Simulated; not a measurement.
GaH3O2: several calculations on one system

**1. Relaxation**

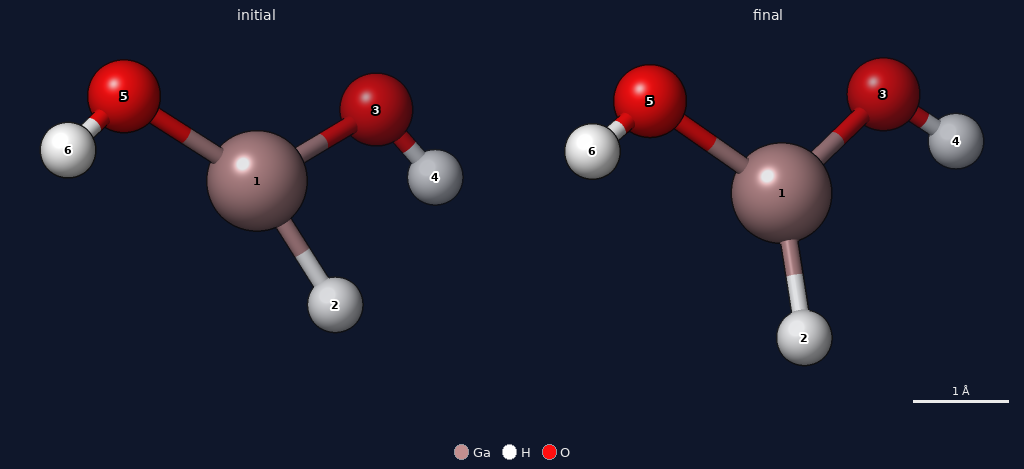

The structure of GaH3O2 before (left) and after (right) a relaxation, at one scale.

The picture is a ball-and-stick view, seen at a tilt.

The run was meant to prepare an end point of a later path (reaction) calculation, from a guessed geometry; whether the relaxed structure still is that end point isn't judged here.

These are results of RKS PBE-D4/def2-SVP, not measurements.

The input:
```yaml
crystal:
  periodic: [false, false, false]
  atoms:
    - { symbol: Ga, position_ang: [0.131152, -0.28789, 0.159756] }
    - { symbol: H, position_ang: [0.698648, -0.230818, 1.601101] }
    - { symbol: O, position_ang: [1.834435, -0.345179, -0.364985] }
    - { symbol: H, position_ang: [2.366401, -0.350239, 0.44997] }
    - { symbol: O, position_ang: [-1.2431, -0.307908, -0.971414] }
    - { symbol: H, position_ang: [-2.103136, -0.276567, -0.512428] }
basis:
  gaussian: { orbitals: def2-SVP }
hamiltonian:
  xc: pbe
  dispersion: d4
relax:
  f_tol: 0.03
  max_steps: 50
```

Launched with:
```bash
dft run input.yaml --threads 1 --pin off --max-ram 2048MiB --backend cpu --events-out ev --progress --plain --runs-dir out
```

Describe what moved and what it gained.

Over 6 geometry steps the energy falls by 0.689 eV. The largest force component goes from 1.6 to 0.011 eV/Å. The atom that moves furthest after the best rigid fit is H2 (0.69 Å). Largest moves by element: H 0.69 Å, Ga 0.19 Å, O 0.18 Å. Near-neighbour distances that change, for instance: Ga1–H2 1.550 → 1.569 Å, Ga1–O3 1.783 → 1.798 Å. Among the angles between lasting bonds that change: H2–Ga1–O3 85.7° → 125.1°, H2–Ga1–O5 150.9° → 125.3°, O3–Ga1–O5 123.4° → 109.7°. Cost: 6.5 s on 1 thread of Intel(R) Xeon(R) 6975P-C (Granite Rapids) (shared host), peak memory 0.13 GiB.

**2. Relaxation**

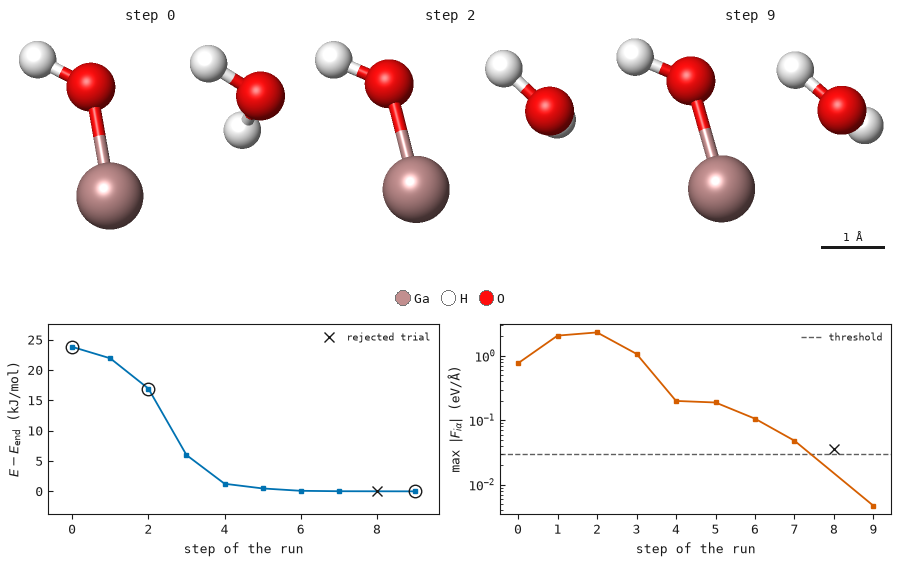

Frames of a relaxation of GaH3O2, marked on the history of the run. A ball-and-stick model, seen at a tilt.

The run was meant to prepare an end point of a later path (reaction) calculation, from a guessed geometry; whether the relaxed structure still is that end point isn't judged here.

Theory: RKS PBE-D4/def2-SVP. (no spin polarisation; force threshold 0.03 eV/Å; at most 50 steps)

### Describe the path.

The atom that moves furthest after the best rigid fit is an O atom (0.40 Å). By element the largest moves are O 0.40 Å, H 0.37 Å, Ga 0.22 Å. Some distances before and after: Ga–O 2.975 → 2.360 Å, Ga–H 2.697 → 2.353 Å, Ga–O 1.868 → 1.904 Å, H–O 0.990 → 1.006 Å. Among the angles between lasting bonds that change: H–O–H 98.9° → 104.9°, Ga–O–H 128.1° → 124.7°. After 8 accepted moves (9 points after the start) the energy has fallen by 23.8 kJ/mol. Largest force component: 0.77 eV/Å at the start, 0.0047 eV/Å at the end. The line search rejected the trial step at point 8 of the run, counted from 0. The run took 9.5 s on 1 thread of Intel(R) Xeon(R) 6975P-C (Granite Rapids) (shared host), peak memory 0.14 GiB. From step 0 to 2: H and O atoms move most (0.32 Å), energy −6.88 kJ/mol. From step 2 to 9: H atoms move most (0.21 Å), energy −17.0 kJ/mol.

```
step  E − E(0), kJ/mol  largest force component, eV/Å      note
   0              0.00                         0.7673          
   1             -1.89                         2.0637          
   2             -6.88                         2.3128          
   3            -17.84                         1.0735          
   4            -22.58                         0.1995          
   5            -23.36                         0.1887          
   6            -23.75                         0.1058          
   7            -23.81                         0.0481          
   8            -23.80                         0.0363  rejected
   9            -23.83                         0.0047
```

**3. Path**

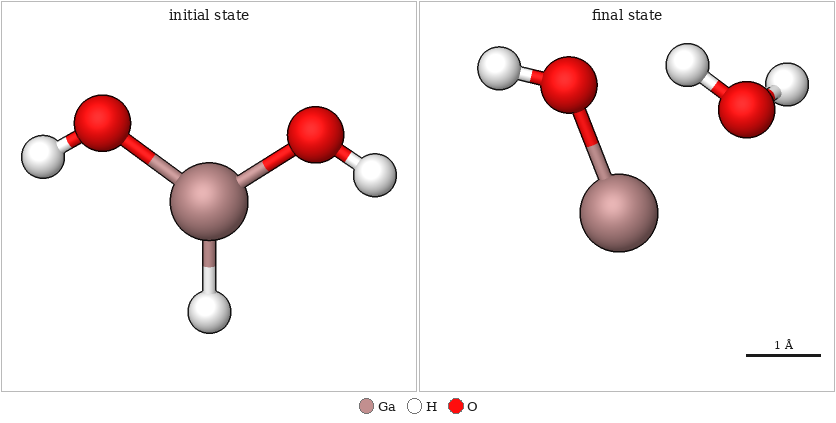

The two relaxed end points of a path for GaH$_{3}$O$_{2}$. The picture is a ball-and-stick view, seen at a tilt.

These are results of an electronic-structure code, RKS PBE-D4/def2-SVP, not measurements.

Settings: 5 movable images; climbing image; force threshold 0.05 eV/Å; iteration limit 60.

Start:
```xyz
6

Ga    0.2506   -0.2870    0.3108
H     0.0674   -0.2064    1.8674
O     1.8320   -0.3680   -0.5404
H     2.5807   -0.3567    0.0827
O    -1.0852   -0.3116   -0.8911
H    -1.9613   -0.2690   -0.4675
```

End:
```xyz
6

Ga   -0.2684    1.1829    0.2508
H     1.6419   -0.6715    1.3248
O     1.5743   -0.2798    0.4325
H     0.8919   -0.8427   -0.0465
O    -0.6885   -0.5055   -0.5214
H    -1.4668   -0.6819   -1.0781
```

### What barrier does the band find between them, and by what path?

Forward barrier 1.95 eV, backward barrier 1.98 eV, with image 3 at the top; the reaction energy is −0.03 eV. Breaking: Ga1–H2 (1.57 → 1.64 at the top → 2.87 Å), Ga1–O3 (1.80 → 1.96 at the top → 2.36 Å). Forming: H2–O3 (2.99 → 1.52 at the top → 0.98 Å). The band converged in 17 iterations, with a climbing image at the top. At the top, the vibrational analysis gives one imaginary mode (1143i cm⁻¹), as a transition state must have.

Energies of the converged images:

```tsv
image	path (Å)	E (eV)
0	0.00	0.000
1	0.78	0.158
2	1.55	0.721
3	2.33	1.954
4	3.18	0.366
5	4.03	0.134
6	4.88	-0.027
```

The geometry at the top of the path:

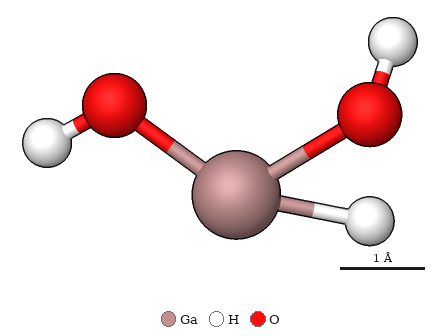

The run took 72 s on 1 thread of Intel(R) Xeon(R) 6975P-C (Granite Rapids), on a shared host, peak memory 0.16 GiB.
